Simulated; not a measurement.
**Run report: ZrNH5O2F2, nudged elastic band**

- system: ZrNH5O2F2
- method: RKS PBE-D4/def2-SVP

It belongs to a series of runs on one base structure; here: band between the two ends. Figures and captions count atoms from 1; the log counts them from 0 in places.

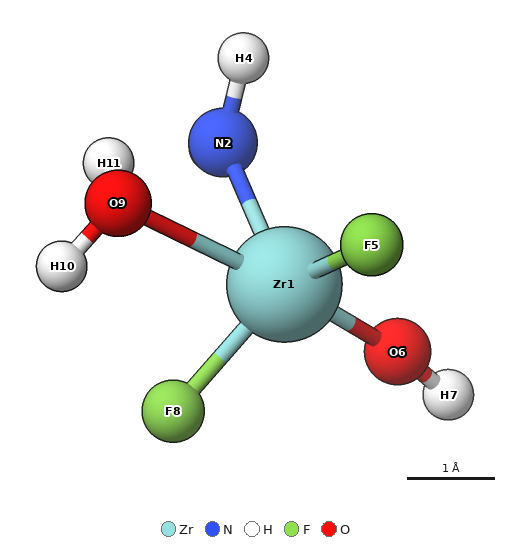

Figure 1. The input geometry (ball-and-stick view, seen at a tilt; atoms are numbered from 1 in the order of the input). Sticks mark near contacts.

## Summary

| quantity | value |
| --- | --- |
| outcome | converged |
| highest image above the start | 0.073 eV |
| highest image above the end | 0.994 eV |
| hardware | 4 threads of Arm Neoverse V1, 24 GiB of memory available, shared host |
| wall time | 3.3 min (CPU time 13 min) |
| peak memory | 0.19 GiB |

## Notes

Whether the highest image is a saddle point, and of what order, was not checked.

## The input
```yaml
crystal:
  periodic: [false, false, false]
  atoms:
    - { symbol: Zr, position_ang: [0.077834, -0.116727, 0.13773] }
    - { symbol: "N", position_ang: [-0.015667, -0.028844, 2.238277] }
    - { symbol: H, position_ang: [-0.896258, 0.179173, 2.725867] }
    - { symbol: H, position_ang: [0.741699, 0.356741, 2.81868] }
    - { symbol: F, position_ang: [1.755265, 0.441056, -0.627751] }
    - { symbol: O, position_ang: [-1.158276, 1.2607, -0.397772] }
    - { symbol: H, position_ang: [-1.840263, 1.857698, -0.731305] }
    - { symbol: F, position_ang: [-0.872086, -1.66648, -0.567179] }
    - { symbol: O, position_ang: [1.299649, -2.009627, 1.042842] }
    - { symbol: H, position_ang: [0.797843, -2.781838, 0.714011] }
    - { symbol: H, position_ang: [0.820659, -1.727451, 1.876499] }
basis:
  gaussian: { orbitals: def2-SVP }
hamiltonian:
  xc: pbe
  dispersion: d4
neb:
  order_check: false
  images: 5
  f_tol: 0.05
  max_iterations: 60
  final_atoms:
    - { symbol: Zr, position_ang: [0.26034902, -0.40588204, -0.06335898] }
    - { symbol: "N", position_ang: [0.39030642, 0.07431551, 2.3493308] }
    - { symbol: H, position_ang: [-0.35040853, 0.70240636, 2.68726643] }
    - { symbol: H, position_ang: [1.29105171, 0.48923364, 2.62290811] }
    - { symbol: F, position_ang: [1.9200927, 0.61212916, 0.00502342] }
    - { symbol: O, position_ang: [-1.39355538, 0.63514122, -0.00470453] }
    - { symbol: H, position_ang: [-2.29638749, 0.76220755, -0.32863504] }
    - { symbol: F, position_ang: [0.28518722, -0.99607904, -1.90907812] }
    - { symbol: O, position_ang: [0.21133569, -2.21954465, 0.73714183] }
    - { symbol: H, position_ang: [0.09814177, -3.0708003, 0.28228372] }
    - { symbol: H, position_ang: [0.29428586, -0.81872642, 2.85172136] }
  initial_path:
    images:
      - { positions_ang: [[0.077834, -0.116727, 0.13773], [-0.015667, -0.028844, 2.238277], [-0.896258, 0.179173, 2.725867], [0.741699, 0.356741, 2.81868], [1.755265, 0.441056, -0.627751], [-1.158276, 1.2607, -0.397772], [-1.840263, 1.857698, -0.731305], [-0.872086, -1.66648, -0.567179], [1.299649, -2.009627, 1.042842], [0.797843, -2.781838, 0.714011], [0.820659, -1.727451, 1.876499]] }
      - { positions_ang: [[0.05042037, -0.07727722, 0.0921858], [-0.01218541, -0.02116691, 2.34588016], [-0.89051522, 0.02301986, 2.84724037], [0.78388187, 0.3293548, 2.90984709], [1.79109839, 0.30277817, -0.63768043], [-1.1053972, 1.40071539, -0.49306326], [-1.87834026, 1.71815626, -0.78988759], [-0.8870892, -1.6521093, -0.59919121], [1.2847954, -1.96100863, 0.94302267], [0.76485087, -2.75533978, 0.69476433], [0.80887939, -1.54272165, 1.91678106]] }
      - { positions_ang: [[0.02300674, -0.03782745, 0.04664159], [-0.00870382, -0.01348981, 2.45348331], [-0.88477244, -0.13313328, 2.96861375], [0.82606474, 0.30196861, 3.00101419], [1.82693177, 0.16450033, -0.64760986], [-1.0525184, 1.54073079, -0.58835453], [-1.91641751, 1.57861453, -0.84847017], [-0.9020924, -1.6377386, -0.63120341], [1.2699418, -1.91239026, 0.84320333], [0.73185873, -2.72884155, 0.67551767], [0.79709979, -1.3579923, 1.95706313]] }
      - { positions_ang: [[-0.00440688, 0.00162233, 0.00109739], [-0.00522222, -0.00581272, 2.56108647], [-0.87902966, -0.28928643, 3.08998712], [0.86824761, 0.27458241, 3.09218128], [1.86276516, 0.0262225, -0.65753929], [-0.9996396, 1.68074618, -0.68364579], [-1.95449477, 1.43907279, -0.90705276], [-0.9170956, -1.6233679, -0.66321562], [1.2550882, -1.86377188, 0.743384], [0.6988666, -2.70234333, 0.656271], [0.78532018, -1.17326294, 1.99734519]] }
      - { positions_ang: [[0.08384509, -0.13421246, -0.02038806], [0.12662066, 0.02089669, 2.49050124], [-0.70282262, 0.04127783, 2.95574689], [1.00918231, 0.34613282, 2.93575689], [1.88187434, 0.22152472, -0.43668505], [-1.13094486, 1.33221119, -0.45733204], [-2.06845901, 1.21345104, -0.71424685], [-0.51633466, -1.41427162, -1.07850312], [0.90717069, -1.98236281, 0.74130328], [0.49862499, -2.82516232, 0.53160857], [0.62164207, -1.0550841, 2.28213725]] }
      - { positions_ang: [[0.17209705, -0.27004725, -0.04187352], [0.25846354, 0.0476061, 2.41991602], [-0.52661558, 0.3718421, 2.82150666], [1.15011701, 0.41768323, 2.7793325], [1.90098352, 0.41682694, -0.21583082], [-1.26225012, 0.98367621, -0.23101828], [-2.18242325, 0.9878293, -0.52144095], [-0.11557372, -1.20517533, -1.49379062], [0.55925319, -2.10095373, 0.73922255], [0.29838338, -2.94798131, 0.40694614], [0.45796396, -0.93690526, 2.56692931]] }
      - { positions_ang: [[0.26034902, -0.40588204, -0.06335898], [0.39030642, 0.07431551, 2.3493308], [-0.35040853, 0.70240636, 2.68726643], [1.29105171, 0.48923364, 2.62290811], [1.9200927, 0.61212916, 0.00502342], [-1.39355538, 0.63514122, -0.00470453], [-2.29638749, 0.76220755, -0.32863504], [0.28518722, -0.99607904, -1.90907812], [0.21133569, -2.21954465, 0.73714183], [0.09814177, -3.0708003, 0.28228372], [0.29428586, -0.81872642, 2.85172136]] }
```

Launched with:
```bash
dft run input.yaml --threads 4 --pin off --max-ram 5120MiB --backend cpu --events-out ev --progress --plain --runs-dir out
```

## Output
```
Engine: dft, aarch64-unknown-linux-gnu
Functional definition: PBE
  parameter kappa = 0.804
  parameter beta = 0.06672455060314922
  exchange = pbe_x(kappa = kappa, mu = beta*pi^2/3)
  correlation = pbe_c(beta = beta)
1322 factors; their error is unknown
mean field evaluation 1: about -12348.1346 eV, gradient 1.1e2 eV
mean field evaluation 2: about -12170.2352 eV, gradient 2.9e2 eV
mean field evaluation 4: about -12366.8497 eV, gradient 3.0e1 eV
mean field evaluation 8: about -12368.4139 eV, gradient 3.5e-1 eV
mean field evaluation 16: about -12368.3655 eV, gradient 4.4e-4 eV
mean field -12368.36548107 eV, -454.5290478500 hartree, gradient 6.0e-5 eV, S^2 0.000000; 0 other end points of the search recorded, 0 dependent functions left out
the calculation of the forces begins
reference -12368.36556950 eV, -454.5290510999 hartree; 29, 29 occupied and 97, 97 virtual orbitals, 1322 factors
1322 factors; their error is unknown
mean field evaluation 32: about -12369.2870 eV, gradient 1.5e-1 eV
mean field -12369.28705849 eV, -454.5629151958 hartree, gradient 5.2e-5 eV, S^2 0.000000; 0 other end points of the search recorded, 0 dependent functions left out
[... from here on the field's lines of each further geometry are left out, up to the last ...]
NEB iter   1: max|band force component| = 6.161e0 eV/Å  barrier→ = 2.6560 eV  barrier← = 3.5766 eV  Δτ_max = 0.2000 Å  (217 SCF iters)
NEB iter   2: max|band force component| = 1.931e0 eV/Å  barrier→ = 1.0089 eV  barrier← = 1.9296 eV  Δτ_max = 0.2000 Å  (179 SCF iters)
NEB iter   3: max|band force component| = 2.276e0 eV/Å  barrier→ = 0.2739 eV  barrier← = 1.1945 eV  Δτ_max = 0.1006 Å  (170 SCF iters)
NEB iter   4: max|band force component| = 1.716e0 eV/Å  barrier→ = 0.2012 eV  barrier← = 1.1219 eV  Δτ_max = 0.0992 Å  (150 SCF iters)
NEB iter   5: max|band force component| = 1.022e0 eV/Å  barrier→ = 0.1204 eV  barrier← = 1.0410 eV  Δτ_max = 0.1976 Å  (157 SCF iters)
NEB iter   6: max|band force component| = 1.531e0 eV/Å  barrier→ = 0.0616 eV  barrier← = 0.9823 eV  Δτ_max = 0.1003 Å  (171 SCF iters)
NEB iter   7: max|band force component| = 6.191e-1 eV/Å  barrier→ = 0.0608 eV  barrier← = 0.9815 eV  Δτ_max = 0.2000 Å  (150 SCF iters)
NEB iter   8: max|band force component| = 3.081e-1 eV/Å  barrier→ = 0.0584 eV  barrier← = 0.9791 eV  CI = image 1  Δτ_max = 0.1948 Å  (160 SCF iters)
NEB iter   9: max|band force component| = 8.210e-1 eV/Å  barrier→ = 0.0904 eV  barrier← = 1.0111 eV  CI = image 1  Δτ_max = 0.0996 Å  (158 SCF iters)
NEB iter  10: max|band force component| = 2.462e-1 eV/Å  barrier→ = 0.0921 eV  barrier← = 1.0128 eV  CI = image 1  Δτ_max = 0.0624 Å  (148 SCF iters)
NEB iter  11: max|band force component| = 2.384e-1 eV/Å  barrier→ = 0.0995 eV  barrier← = 1.0202 eV  CI = image 1  Δτ_max = 0.0877 Å  (146 SCF iters)
NEB iter  12: max|band force component| = 9.878e-2 eV/Å  barrier→ = 0.0986 eV  barrier← = 1.0193 eV  CI = image 1  Δτ_max = 0.0501 Å  (148 SCF iters)
NEB iter  13: max|band force component| = 1.102e-1 eV/Å  barrier→ = 0.0965 eV  barrier← = 1.0172 eV  CI = image 1  Δτ_max = 0.0248 Å  (150 SCF iters)
NEB iter  14: max|band force component| = 1.058e-1 eV/Å  barrier→ = 0.0947 eV  barrier← = 1.0154 eV  CI = image 1  Δτ_max = 0.0248 Å  (151 SCF iters)
NEB iter  15: max|band force component| = 1.082e-1 eV/Å  barrier→ = 0.0944 eV  barrier← = 1.0151 eV  CI = image 1  Δτ_max = 0.0248 Å  (149 SCF iters)
NEB iter  16: max|band force component| = 1.047e-1 eV/Å  barrier→ = 0.0927 eV  barrier← = 1.0133 eV  CI = image 1  Δτ_max = 0.0496 Å  (150 SCF iters)
NEB iter  17: max|band force component| = 1.267e-1 eV/Å  barrier→ = 0.0889 eV  barrier← = 1.0095 eV  CI = image 1  Δτ_max = 0.0248 Å  (149 SCF iters)
NEB iter  18: max|band force component| = 9.281e-2 eV/Å  barrier→ = 0.0869 eV  barrier← = 1.0076 eV  CI = image 1  Δτ_max = 0.0506 Å  (151 SCF iters)
NEB iter  19: max|band force component| = 3.193e-1 eV/Å  barrier→ = 0.0831 eV  barrier← = 1.0038 eV  CI = image 1  Δτ_max = 0.0251 Å  (150 SCF iters)
NEB iter  20: max|band force component| = 7.132e-2 eV/Å  barrier→ = 0.0814 eV  barrier← = 1.0021 eV  CI = image 1  Δτ_max = 0.0494 Å  (151 SCF iters)
NEB iter  21: max|band force component| = 6.069e-2 eV/Å  barrier→ = 0.0785 eV  barrier← = 0.9992 eV  CI = image 1  Δτ_max = 0.0495 Å  (147 SCF iters)
NEB iter  22: max|band force component| = 8.187e-2 eV/Å  barrier→ = 0.0761 eV  barrier← = 0.9968 eV  CI = image 1  Δτ_max = 0.0248 Å  (148 SCF iters)
NEB iter  23: max|band force component| = 3.171e-2 eV/Å  barrier→ = 0.0752 eV  barrier← = 0.9959 eV  CI = image 1  Δτ_max = 0.0461 Å  (150 SCF iters)
NEB iter  24: max|band force component| = 3.647e-2 eV/Å  barrier→ = 0.0741 eV  barrier← = 0.9948 eV  CI = image 1  Δτ_max = 0.0389 Å  (31 SCF iters)
NEB iter  25: max|band force component| = 7.521e-2 eV/Å  barrier→ = 0.0735 eV  barrier← = 0.9942 eV  CI = image 1  Δτ_max = 0.0500 Å  (30 SCF iters)
NEB iter  26: max|band force component| = 1.435e-1 eV/Å  barrier→ = 0.0731 eV  barrier← = 0.9938 eV  CI = image 1  Δτ_max = 0.0248 Å  (149 SCF iters)
the calculation of the forces begins
reference -12369.28420914 eV, -454.5628104838 hartree; 29, 29 occupied and 97, 97 virtual orbitals, 1322 factors
1322 factors; their error is unknown
mean field evaluation 1120: about -12368.2925 eV, gradient 1.8e-1 eV
mean field -12368.29257401 eV, -454.5263685650 hartree, gradient 2.0e-5 eV, S^2 0.000000; 1 other end points of the search recorded, 0 dependent functions left out
the calculation of the forces begins
reference -12368.29266146 eV, -454.5263717786 hartree; 29, 29 occupied and 97, 97 virtual orbitals, 1322 factors
NEB iter  27: max|band force component| = 4.759e-2 eV/Å  barrier→ = 0.0731 eV  barrier← = 0.9937 eV  CI = image 1  Δτ_max = 0.0000 Å  (305 SCF iters)
```

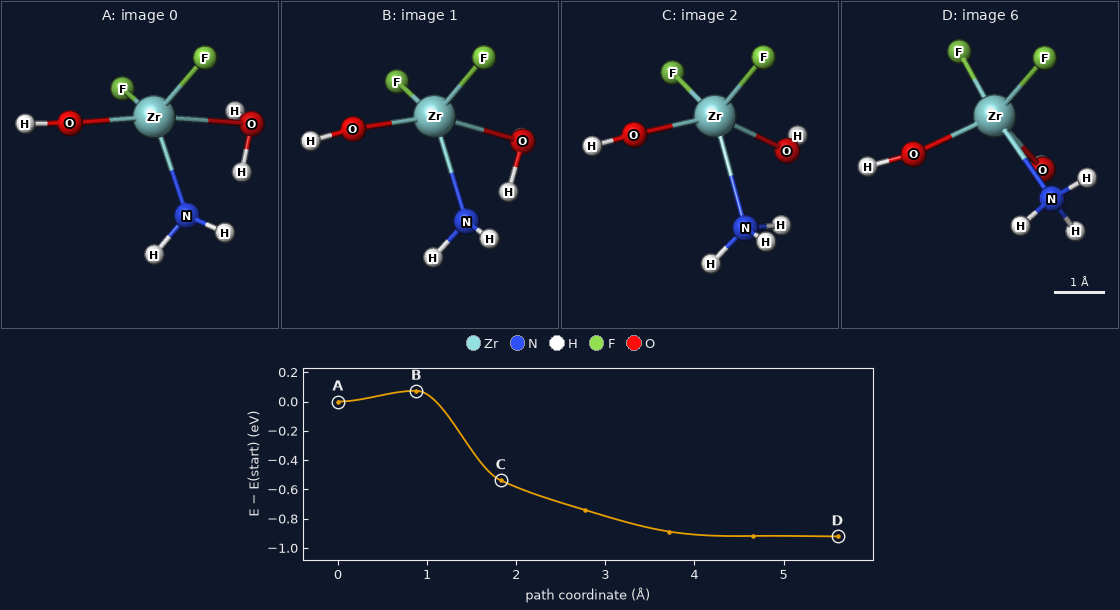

Figure 2. Images of the last band (counted from 0; ball-and-stick, seen at a tilt) above the energy along the path; the line is a cubic interpolation that uses the forces. The highest image is number 1, 0.073 eV above the start and 0.994 eV above the end (the climbing image); the end lies 0.921 eV below the start. The path is 5.61 Å long. The band converged in 27 iterations.

```
Total energy: -12368.51117338 eV, -454.5344019436 hartree
Atom 0 at     0.151635    -0.223720     0.003460 Å, force    -0.001861    -0.000768    -0.000548 eV/Å
Atom 1 at     0.046192    -0.142079     2.216960 Å, force     0.002282    -0.001076    -0.000089 eV/Å
Atom 2 at    -0.879889    -0.129913     2.664542 Å, force    -0.001179    -0.001002    -0.000089 eV/Å
Atom 3 at     0.617326     0.554553     2.715343 Å, force    -0.001541     0.000673     0.000163 eV/Å
Atom 4 at     1.798391     0.418712    -0.750889 Å, force     0.000206    -0.000380    -0.000373 eV/Å
Atom 5 at    -1.066662     1.238884    -0.310651 Å, force    -0.002152    -0.002439     0.002007 eV/Å
Atom 6 at    -1.788882     1.877252    -0.376173 Å, force     0.002087     0.002749    -0.002654 eV/Å
Atom 7 at    -0.814900    -1.607286    -0.939685 Å, force    -0.000103     0.002223     0.001325 eV/Å
Atom 8 at     1.139756    -1.960461     1.076337 Å, force     0.005209    -0.009400    -0.011556 eV/Å
Atom 9 at     0.827314    -2.879093     0.991628 Å, force     0.001728     0.001061    -0.000036 eV/Å
Atom 10 at     0.680118    -1.382448     1.939028 Å, force    -0.004676     0.008361     0.011849 eV/Å
Dipole moment:    -0.466064     0.111628     0.664278 e Å
this run last wrote the band of iteration 27 to [file]; this run last wrote the band within `neb.f_tol` of iteration 24 to [file]
```

## The last band as extended XYZ (Å, eV, eV/Å)
```
11
Properties=species:S:1:pos:R:3:forces:R:3 image=0 energy=-12368.58415
Zr    0.0778   -0.1167    0.1377   -0.0087   0.0068   0.0028
N    -0.0157   -0.0288    2.2383    0.0029   0.0043   0.0094
H    -0.8963    0.1792    2.7259   -0.0003   0.0008  -0.0038
H     0.7417    0.3567    2.8187   -0.0026  -0.0014  -0.0032
F     1.7553    0.4411   -0.6278   -0.0003  -0.0039  -0.0001
O    -1.1583    1.2607   -0.3978   -0.0028  -0.0095  -0.0031
H    -1.8403    1.8577   -0.7313    0.0039   0.0058   0.0035
F    -0.8721   -1.6665   -0.5672    0.0053   0.0023  -0.0013
O     1.2996   -2.0096    1.0428    0.0101   0.0031  -0.0129
H     0.7978   -2.7818    0.7140   -0.0003  -0.0144  -0.0004
H     0.8207   -1.7275    1.8765   -0.0071   0.0059   0.0090
11
Properties=species:S:1:pos:R:3:forces:R:3 image=1 energy=-12368.51109
Zr    0.1516   -0.2237    0.0035   -0.0019  -0.0008  -0.0005
N     0.0462   -0.1421    2.2170    0.0023  -0.0011  -0.0001
H    -0.8799   -0.1299    2.6645   -0.0012  -0.0010  -0.0001
H     0.6173    0.5546    2.7153   -0.0015   0.0007   0.0002
F     1.7984    0.4187   -0.7509    0.0002  -0.0004  -0.0004
O    -1.0667    1.2389   -0.3107   -0.0022  -0.0024   0.0020
H    -1.7889    1.8773   -0.3762    0.0021   0.0027  -0.0027
F    -0.8149   -1.6073   -0.9397   -0.0001   0.0022   0.0013
O     1.1398   -1.9605    1.0763    0.0052  -0.0094  -0.0116
H     0.8273   -2.8791    0.9916    0.0017   0.0011   0.0000
H     0.6801   -1.3824    1.9390   -0.0047   0.0084   0.0118
11
Properties=species:S:1:pos:R:3:forces:R:3 image=2 energy=-12369.12189
Zr    0.1989   -0.3941   -0.0762    0.0178  -0.0502  -0.0412
N     0.1090   -0.0702    2.2905    0.0082   0.0412   0.0266
H    -0.8314   -0.0652    2.7052    0.0199   0.0293   0.0186
H     0.6634    0.6546    2.7617    0.0165   0.0484   0.0122
F     1.8359    0.3556   -0.7651    0.0070  -0.0249  -0.0103
O    -1.0561    1.1014   -0.1921    0.0135  -0.0669   0.0425
H    -1.7642    1.7573   -0.2292   -0.0074  -0.0418   0.0541
F    -0.7153   -1.5601   -1.3145    0.0363   0.0048  -0.1309
O     0.8571   -2.0375    0.9626   -0.0964  -0.0635  -0.0554
H     0.8742   -2.9634    0.6708    0.0269  -0.0019  -0.1003
H     0.5387   -1.0141    2.4161   -0.0424   0.1255   0.1841
11
Properties=species:S:1:pos:R:3:forces:R:3 image=3 energy=-12369.32398
Zr    0.2103   -0.4342   -0.0999    0.0309   0.0146  -0.0129
N     0.2435    0.0020    2.3083    0.0514  -0.0067   0.0043
H    -0.7087    0.0934    2.6860    0.0216   0.0390   0.0040
H     0.8067    0.7549    2.7235    0.0195   0.0345  -0.0160
F     1.9047    0.3972   -0.5163   -0.0072  -0.0061   0.0501
O    -1.1864    0.9275   -0.0803   -0.0391  -0.0449   0.0193
H    -1.9448    1.5222   -0.1310   -0.0296  -0.0470   0.0182
F    -0.3520   -1.4194   -1.6684    0.0690   0.0178  -0.0773
O     0.5324   -2.1502    0.9103   -0.0661  -0.0264   0.0186
H     0.5926   -3.0186    0.4770   -0.0573  -0.0134  -0.0471
H     0.6122   -0.9103    2.6206    0.0070   0.0386   0.0388
11
Properties=species:S:1:pos:R:3:forces:R:3 image=4 energy=-12369.47156
Zr    0.2264   -0.4462   -0.0747   -0.0092   0.0053   0.0064
N     0.3711    0.0479    2.3256    0.0196   0.0072   0.0002
H    -0.5776    0.2212    2.6844    0.0196   0.0121  -0.0010
H     0.9629    0.8250    2.6466    0.0175   0.0067  -0.0099
F     1.9314    0.4674   -0.2243    0.0030   0.0080   0.0299
O    -1.3389    0.7224    0.0755   -0.0197  -0.0310   0.0041
H    -2.0710    1.2067   -0.3302   -0.0093  -0.0344  -0.0117
F    -0.0103   -1.1650   -1.8585    0.0343   0.0270  -0.0207
O     0.2683   -2.2183    0.8365   -0.0294   0.0003  -0.0046
H     0.2395   -3.0778    0.3831   -0.0396  -0.0125  -0.0134
H     0.7085   -0.8190    2.7659    0.0132   0.0111   0.0207
11
Properties=species:S:1:pos:R:3:forces:R:3 image=5 energy=-12369.50167
Zr    0.2835   -0.4506   -0.0484    0.0386   0.0346  -0.0117
N     0.4091    0.0898    2.3524    0.0058   0.0084   0.0205
H    -0.5073    0.3484    2.7439    0.0276  -0.0158  -0.0276
H     1.0480    0.8798    2.5185   -0.0212  -0.0092   0.0023
F     2.0161    0.4435    0.0747   -0.0502  -0.0195   0.0000
O    -1.3658    0.6162    0.1226    0.0036   0.0056   0.0041
H    -2.1410    0.7608   -0.4425    0.0089   0.0143  -0.0077
F     0.2121   -0.7604   -1.9598   -0.0186   0.0012  -0.0050
O     0.1794   -2.2974    0.6005    0.0014  -0.0395   0.0190
H    -0.1885   -3.1624    0.3645    0.0160   0.0133   0.0039
H     0.7650   -0.7032    2.9035   -0.0118   0.0066   0.0022
11
Properties=species:S:1:pos:R:3:forces:R:3 image=6 energy=-12369.50484
Zr    0.2603   -0.4059   -0.0634   -0.0030  -0.0001   0.0018
N     0.3903    0.0743    2.3493    0.0000  -0.0022  -0.0017
H    -0.3504    0.7024    2.6873   -0.0022   0.0037   0.0011
H     1.2911    0.4892    2.6229    0.0018   0.0009  -0.0015
F     1.9201    0.6121    0.0050    0.0039   0.0026  -0.0007
O    -1.3936    0.6351   -0.0047   -0.0025   0.0027   0.0013
H    -2.2964    0.7622   -0.3286    0.0020  -0.0016   0.0011
F     0.2852   -0.9961   -1.9091    0.0014   0.0011  -0.0048
O     0.2113   -2.2195    0.7371    0.0009  -0.0064   0.0036
H     0.0981   -3.0708    0.2823   -0.0004   0.0013   0.0010
H     0.2943   -0.8187    2.8517   -0.0019  -0.0021  -0.0011
```
